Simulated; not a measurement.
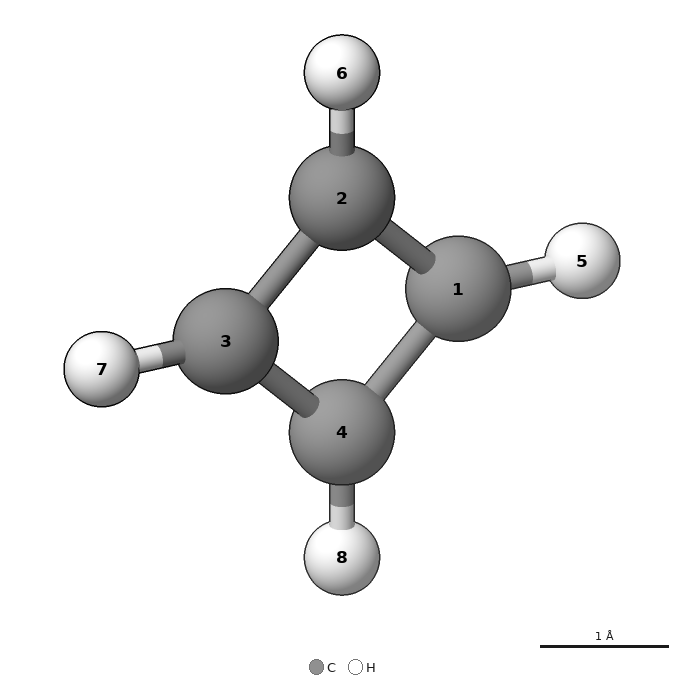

(Drawn from a calculation with the program.)

The view is orthographic, and the bar gives the scale. Charge +2, singlet. Geometry: a fixed input geometry, not necessarily a minimum.

Give an XYZ file in the frame of the picture: x to the right, y up, z towards the viewer, origin at the mean of the atomic positions.

```xyz
8
C4H4
C    0.91   0.21  -0.43
C    0.00   0.92   0.44
C   -0.91  -0.21   0.43
C    0.00  -0.92  -0.44
H    1.88   0.42  -0.89
H    0.00   1.90   0.91
H   -1.88  -0.42   0.89
H    0.00  -1.90  -0.91
```
